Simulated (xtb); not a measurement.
# GFN2-xTB run of WSF4 (tungsten tetrafluoride sulfide)

What is the energy difference between two shapes of WSF4 (tungsten tetrafluoride sulfide) at GFN2-xTB? 

The calculation is run with xtb 6.7.1.

7 further runs of the same task are left out: 7 set aside as unsound or not needed.

## 1. The molecule

WSF4 has 6 atoms, charge 0, and is taken as a singlet. SMILES: `[F][W]([F])([F])([F])=[S]`. Geometry: relaxed at PBE0-D4/def2-TZVP.

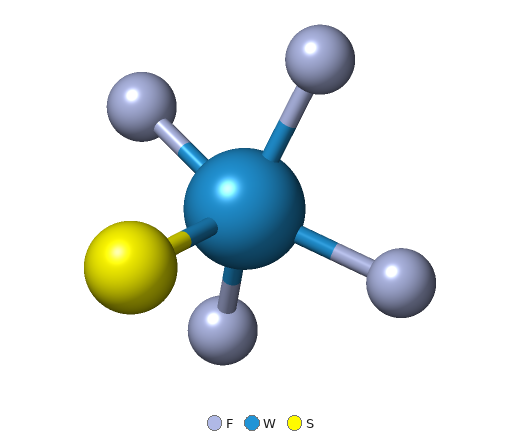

Viewed from a chosen angle; fluorine light blue, tungsten blue, sulfur yellow.

## 2. Energy and forces at GFN2-xTB

mol.coord

```
$coord
     -1.422585826618     -2.938524123793      1.263470886925  f
      0.013228082872     -0.027023083582     -0.020220069533  w
      2.933043918032     -1.054845122766      1.593795013509  f
     -2.224963539134     -0.392874061310     -2.673962466345  f
      2.130666205516      1.490615967105     -2.343827312373  f
     -1.429388840667      2.922839396959      2.180743947818  s
$end
```

Started as:

```
$ xtb mol.coord --json -u 0 --grad --gfn2 > xtb.out
```

Log:

```text
* xtb version 6.7.1
[...]
          :  # basis functions                  36          :
[...]
          :  # electrons                        40          :
[...]
          :  Hamiltonian                  GFN2-xTB          :
[...]
          :  net charge                          0          :
          :  unpaired electrons                  0          :
[...]
   *** convergence criteria satisfied after 30 iterations ***
[...]
         ::                     SUMMARY                     ::
         :::::::::::::::::::::::::::::::::::::::::::::::::::::
         :: total energy             -24.937090508983 Eh    ::
         :: gradient norm              0.066114777547 Eh/a0 ::
         :: HOMO-LUMO gap              3.154396557496 eV    ::
         ::.................................................::
         :: SCC energy               -24.986919942146 Eh    ::
         :: -> isotropic ES           -0.137119564732 Eh    ::
         :: -> anisotropic ES         -0.006643258184 Eh    ::
         :: -> anisotropic XC          0.001125449341 Eh    ::
         :: -> dispersion             -0.004620754935 Eh    ::
         :: repulsion energy           0.049829433163 Eh    ::
         :: add. restraining           0.000000000000 Eh    ::
         :: total charge               0.000000000000 e     ::
         :::::::::::::::::::::::::::::::::::::::::::::::::::::
[...]
        20        2.0000           -0.4463123             -12.1448 (HOMO)
        21                         -0.3303904              -8.9904 (LUMO)
[...]
     #   Z          covCN         q      C6AA      α(0)
     1   9 f        0.759    -0.330    12.666     4.204
     2  74 w        3.985     1.560   339.688    40.650
     3   9 f        0.759    -0.330    12.666     4.204
     4   9 f        0.759    -0.330    12.666     4.204
     5   9 f        0.759    -0.330    12.666     4.204
     6  16 s        0.948    -0.242   149.408    20.674
[...]
     #   Z sym  total        # sym  WBO       # sym  WBO       # sym  WBO
 ---------------------------------------------------------------------------
     1   9 f    1.133 --     2 w    0.930
     2  74 w    6.079 --     6 s    2.361     4 f    0.930     5 f    0.930
                             1 f    0.930     3 f    0.930
     3   9 f    1.133 --     2 w    0.930
     4   9 f    1.133 --     2 w    0.930
     5   9 f    1.133 --     2 w    0.930
     6  16 s    2.678 --     2 w    2.361
 ---------------------------------------------------------------------------
[...]
molecular dipole:
                 x           y           z       tot (Debye)
 q only:       -0.100       0.205       0.153
   full:        0.469      -0.959      -0.715       3.265
molecular quadrupole (traceless):
[...]
          | TOTAL ENERGY              -24.937090508983 Eh   |
          | GRADIENT NORM               0.066114777547 Eh/α |
          | HOMO-LUMO GAP               3.154396557496 eV   |
           -------------------------------------------------
[...]
```

Standard error:

```text
normal termination of xtb
```

It took 0.034 s on 1 thread of Intel Xeon 6975P-C (Granite Rapids), shared host.

## 3. The distorted shape: energy and one-electron properties at GFN2-xTB

mol.xyz

```xyz
6
F4SW
F     -0.803542    -1.581539     0.599862
W      0.046440     0.007178     0.016890
F      1.614732    -0.583665     0.893658
F     -1.202863    -0.159963    -1.468933
F      1.142421     0.803216    -1.255186
S     -0.728630     1.661261     1.141262
```

Started as:

```
$ xtb mol.xyz --ceh --wbo --norestart --parallel 1 > xtb.out 2> xtb.err
```

Log:

```text
* xtb version 6.7.1
[...]
          :  # basis functions                  36          :
[...]
          :  # electrons                        40          :
[...]
          :  Hamiltonian                  GFN2-xTB          :
[...]
          :  net charge                          0          :
          :  unpaired electrons                  0          :
[...]
   *** convergence criteria satisfied after 24 iterations ***
[...]
         ::                     SUMMARY                     ::
         :::::::::::::::::::::::::::::::::::::::::::::::::::::
         :: total energy             -24.936117745892 Eh    ::
         :: gradient norm              0.039526601224 Eh/a0 ::
         :: HOMO-LUMO gap              2.798574261643 eV    ::
         ::.................................................::
         :: SCC energy               -24.970312897965 Eh    ::
         :: -> isotropic ES           -0.144201837495 Eh    ::
         :: -> anisotropic ES         -0.006197929144 Eh    ::
         :: -> anisotropic XC          0.000813529885 Eh    ::
         :: -> dispersion             -0.004561175669 Eh    ::
         :: repulsion energy           0.034195152072 Eh    ::
         :: add. restraining           0.000000000000 Eh    ::
         :: total charge              -0.000000000000 e     ::
         :::::::::::::::::::::::::::::::::::::::::::::::::::::
[...]
        20        2.0000           -0.4458082             -12.1311 (HOMO)
        21                         -0.3429624              -9.3325 (LUMO)
[...]
     #   Z          covCN         q      C6AA      α(0)
     1   9 F        0.757    -0.330    12.671     4.204
     2  74 W        3.975     1.579   337.856    40.540
     3   9 F        0.757    -0.334    12.719     4.212
     4   9 F        0.754    -0.347    12.870     4.237
     5   9 F        0.759    -0.322    12.574     4.188
     6  16 S        0.948    -0.247   149.625    20.689
[...]
     #   Z sym  total        # sym  WBO       # sym  WBO       # sym  WBO
 ---------------------------------------------------------------------------
     1   9 F    1.126 --     2 W    0.917
     2  74 W    6.005 --     6 S    2.345     5 F    0.937     1 F    0.917
                             3 F    0.915     4 F    0.890
     3   9 F    1.121 --     2 W    0.915
     4   9 F    1.096 --     2 W    0.890
     5   9 F    1.144 --     2 W    0.937
     6  16 S    2.660 --     2 W    2.345
 ---------------------------------------------------------------------------
[...]
molecular dipole:
                 x           y           z       tot (Debye)
 q only:        0.054       0.218       0.306
   full:        0.692      -0.943      -0.457       3.193
molecular quadrupole (traceless):
[...]
          | TOTAL ENERGY              -24.936117745892 Eh   |
          | GRADIENT NORM               0.039526601224 Eh/α |
          | HOMO-LUMO GAP               2.798574261643 eV   |
           -------------------------------------------------
[...]
```

Standard error:

```text
normal termination of xtb
```

It took 0.034 s on 1 thread of Intel Xeon 6975P-C (Granite Rapids), shared host.

Atomic charges (e):

```tsv
atom	Mulliken	Ceh
F1	-0.330	-0.235
W2	+1.579	+0.923
F3	-0.334	-0.207
F4	-0.347	-0.296
F5	-0.322	-0.170
S6	-0.247	-0.015
```

## 4. What came out

Level: GFN2-xTB.

| quantity | value |
| --- | --- |
| first shape: total energy | -24.93709 Eh |
| first shape: dipole moment | 3.27 D |
| first shape: HOMO energy | -12.14 eV |
| first shape: LUMO energy | -8.99 eV |
| first shape: HOMO–LUMO gap | 3.15 eV |
| first shape: dispersion energy | -12.13 kJ/mol |
| first shape: largest force on an atom | 2.775 eV/Å |
| first shape: mean polarisability (D4 model) | 78.1 bohr³ |
| distorted shape: total energy | -24.93612 Eh |
| distorted shape: dipole moment | 3.19 D |
| distorted shape: HOMO energy | -12.13 eV |
| distorted shape: LUMO energy | -9.33 eV |
| distorted shape: HOMO–LUMO gap | 2.80 eV |
| distorted shape: dispersion energy | -11.98 kJ/mol |
| distorted shape: mean polarisability (D4 model) | 78.1 bohr³ |
| energy change with the atoms displaced | 0.026 eV |

With the atoms displaced the energy rises by 0.03 eV (2.6 kJ/mol). The first shape isn't relaxed at this level, so the change isn't measured from a minimum. The largest force (first shape) is 2.77 eV/Å: the shape isn't a stationary point for this species at this level.
